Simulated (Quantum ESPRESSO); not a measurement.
## Wannier-interpolated electron–phonon scattering in ZrC (Fm-3m)

Aim: the electron–phonon coupling and the phonon-limited resistivity of ZrC (Fm-3m), by Wannier interpolation to fine meshes.

Method: DFT LDA, scalar-relativistic, plane waves, PseudoDojo 0.4.1 norm-conserving pseudopotentials, in Quantum ESPRESSO 7.5.

### 1. The structure

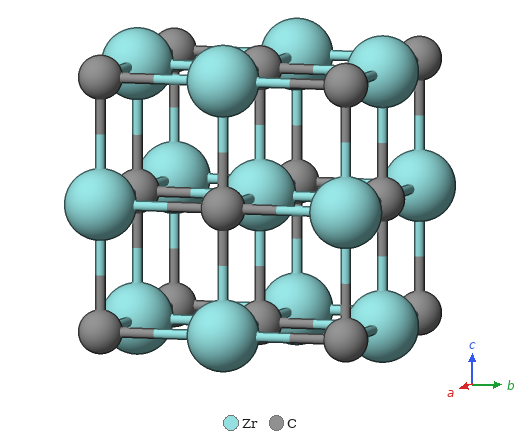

The cell as given, slightly off an axis (zirconium light teal, carbon grey). This picture shows the conventional cell, with its axes. Some periodic images of atoms are drawn too.

As a file:

```cif
data_structure
_symmetry_space_group_name_H-M 'P 1'
_symmetry_Int_Tables_number 1
_cell_length_a 3.3446
_cell_length_b 3.3446
_cell_length_c 3.3446
_cell_angle_alpha 60.000
_cell_angle_beta 60.000
_cell_angle_gamma 60.000
_cell_volume 26.46
loop_
_atom_site_label
_atom_site_type_symbol
_atom_site_fract_x
_atom_site_fract_y
_atom_site_fract_z
_atom_site_occupancy
Zr1 Zr 0.50000 0.50000 0.50000 1
C2 C 0.00000 0.00000 0.00000 1
```

### 2. Relaxation

The cell is relaxed under the functional used for all that follows.

Input file relax.in:

```
 &control
    calculation='vc-relax',
    prefix='x',
    outdir='./tmp',
    pseudo_dir='./pseudo',
    tprnfor=.true.,
    tstress=.true.,
    etot_conv_thr=1.0d-06,
    forc_conv_thr=1.0d-04,
 /
 &system
    ibrav=0,
    nat=2,
    ntyp=2,
    ecutwfc=82.0,
    occupations='smearing',
    smearing='mv',
    degauss=0.02,
 /
 &electrons
    conv_thr=1.0d-10,
 /
 &ions
 /
 &cell
    press_conv_thr=0.1,
 /
ATOMIC_SPECIES
 Zr     91.2240  Zr.upf
 C      12.0110  C.upf
CELL_PARAMETERS angstrom
     0.000000000    2.365000000    2.365000000
     2.365000000    0.000000000    2.365000000
     2.365000000    2.365000000    0.000000000
ATOMIC_POSITIONS crystal
 Zr     0.500000000   0.500000000   0.500000000
 C      0.000000000   0.000000000   0.000000000
K_POINTS automatic
 9 9 9 0 0 0
```

The run is started by

```sh
$ OMP_NUM_THREADS=1 mpirun -n 8 pw.x -nk 8 -in relax.in > relax.out
```

Output:

```text
Program PWSCF v.7.5

     This program is part of the open-source Quantum ESPRESSO suite
     for quantum simulation of materials; please cite
         "P. Giannozzi et al., J. Phys.:Condens. Matter 21 395502 (2009);
         "P. Giannozzi et al., J. Phys.:Condens. Matter 29 465901 (2017);
         "P. Giannozzi et al., J. Chem. Phys. 152 154105 (2020);
     in publications or presentations arising from this work. More details at

     Message from routine setup:
     using ibrav=0 with symmetry is DISCOURAGED, use correct ibrav instead

     G-vector sticks info
     --------------------
     sticks:   dense  smooth     PW     G-vecs:    dense   smooth      PW
     Sum         913     913    271                17933    17933    2975

     Using Slab Decomposition

     bravais-lattice index     =            0
     lattice parameter (alat)  =       6.3204  a.u.
     unit-cell volume          =     178.5336 (a.u.)^3
     number of atoms/cell      =            2
     number of atomic types    =            2
     number of electrons       =        16.00
     number of Kohn-Sham states=           12
     kinetic-energy cutoff     =      82.0000  Ry
     charge density cutoff     =     328.0000  Ry
     scf convergence threshold =      1.0E-10
     mixing beta               =       0.7000
     number of iterations used =            8  plain     mixing
     energy convergence thresh.=      1.0E-06
     force convergence thresh. =      1.0E-04
     press convergence thresh. =      1.0E-01
     Exchange-correlation= SLA  PW   NOGX NOGC
                           (   1   4   0   0   0   0   0)
     nstep                     =           50

     celldm(1)=   6.320406  celldm(2)=   0.000000  celldm(3)=   0.000000
     celldm(4)=   0.000000  celldm(5)=   0.000000  celldm(6)=   0.000000

     crystal axes: (cart. coord. in units of alat)
               a(1) = (   0.000000   0.707107   0.707107 )
               a(2) = (   0.707107   0.000000   0.707107 )
               a(3) = (   0.707107   0.707107   0.000000 )
[...]
estimated scf accuracy    <       1.19607391 Ry
     estimated scf accuracy    <       0.01011446 Ry
     estimated scf accuracy    <       0.00104169 Ry
     estimated scf accuracy    <       0.00166291 Ry
     estimated scf accuracy    <       0.00013437 Ry
     estimated scf accuracy    <       0.00003719 Ry
     estimated scf accuracy    <       0.00000970 Ry
     estimated scf accuracy    <       0.00000849 Ry
     estimated scf accuracy    <       0.00000028 Ry
     estimated scf accuracy    <       0.00000040 Ry
     estimated scf accuracy    <       0.00000013 Ry
     estimated scf accuracy    <       0.00000022 Ry
     estimated scf accuracy    <       0.00000028 Ry
     estimated scf accuracy    <       0.00000008 Ry
     estimated scf accuracy    <       0.00000003 Ry
     estimated scf accuracy    <       0.00000002 Ry
     estimated scf accuracy    <          1.3E-09 Ry
     estimated scf accuracy    <          1.8E-09 Ry
     estimated scf accuracy    <          3.9E-10 Ry
     estimated scf accuracy    <          1.4E-12 Ry
     the Fermi energy is    15.2993 ev
!    total energy              =    -113.57088946 Ry
     estimated scf accuracy    <          9.1E-13 Ry
     convergence has been achieved in  22 iterations
          total   stress  (Ry/bohr**3)                   (kbar)     P=       -0.35
   JOB DONE.
```

It took 19 s on 8 MPI ranks of Intel Xeon Platinum 8259CL at 2.50GHz (Skylake/Cascade Lake), shared host.

Numbers from this step:

```
free energy     : -1545.2107 eV
pressure        : -0.03500 GPa
volume per atom : 12.51 Å³/atom
```

The volume ends at 12.51 Å³ an atom, -5.4 % from the start.

### 3. Ground state

Linear response needs a tightly converged ground state.

Input file scf.in:

```
 &control
    calculation='scf',
    prefix='x',
    outdir='./tmp',
    pseudo_dir='./pseudo',
    tprnfor=.true.,
    tstress=.true.,
 /
 &system
    ibrav=0,
    nat=2,
    ntyp=2,
    ecutwfc=82.0,
    occupations='smearing',
    smearing='mv',
    degauss=0.02,
 /
 &electrons
    conv_thr=1.0d-12,
 /
ATOMIC_SPECIES
 Zr     91.2240  Zr.upf
 C      12.0110  C.upf
CELL_PARAMETERS angstrom
     0.000000000    2.321593700    2.321593700
     2.321593700    0.000000000    2.321593700
     2.321593700    2.321593700    0.000000000
ATOMIC_POSITIONS crystal
 Zr     0.500000000   0.500000000   0.500000000
 C      0.000000000   0.000000000   0.000000000
K_POINTS automatic
 9 9 9 0 0 0
```

The run is started by

```sh
$ OMP_NUM_THREADS=1 mpirun -n 8 pw.x -nk 8 -in scf.in > scf.out
```

Output:

```text
[banner, memory and clock lines left out]
[...]
estimated scf accuracy    <       0.00109528 Ry
     estimated scf accuracy    <       0.00229126 Ry
     estimated scf accuracy    <       0.00020050 Ry
     estimated scf accuracy    <       0.00000368 Ry
     estimated scf accuracy    <       0.00000437 Ry
     estimated scf accuracy    <       0.00000158 Ry
     estimated scf accuracy    <       0.00000011 Ry
     estimated scf accuracy    <       0.00000002 Ry
     estimated scf accuracy    <       0.00000011 Ry
     estimated scf accuracy    <          1.1E-09 Ry
     estimated scf accuracy    <          5.6E-10 Ry
     estimated scf accuracy    <          5.2E-10 Ry
     estimated scf accuracy    <          5.5E-10 Ry
     estimated scf accuracy    <          3.4E-10 Ry
     estimated scf accuracy    <          2.0E-10 Ry
     estimated scf accuracy    <          1.7E-10 Ry
     estimated scf accuracy    <          5.0E-11 Ry
     estimated scf accuracy    <          7.4E-11 Ry
     estimated scf accuracy    <          8.6E-12 Ry
     estimated scf accuracy    <          7.7E-11 Ry
     the Fermi energy is    15.2993 ev
!    total energy              =    -113.57088946 Ry
     estimated scf accuracy    <          1.0E-13 Ry
     convergence has been achieved in  24 iterations
          total   stress  (Ry/bohr**3)                   (kbar)     P=       -0.35
```

Elapsed: 8 s, on 8 MPI ranks.

This step gave:

* Fermi energy: 15.30 eV

The Fermi level lies at 15.30 eV and the pressure is -0.035 GPa.

(Continued in part 2 of 5.)

[The logs of pw.x and epw.x are selected lines.]

[Logs are printed without paths, hosts, clocks, repeated set-up lines and the standing remarks that a program may print on its own settings, such as how far it seeks lower states.]

[Hosts, paths, dates, database ids (printed as entryN), source tags and the programs' standing remarks are cut or masked in the printed files.]
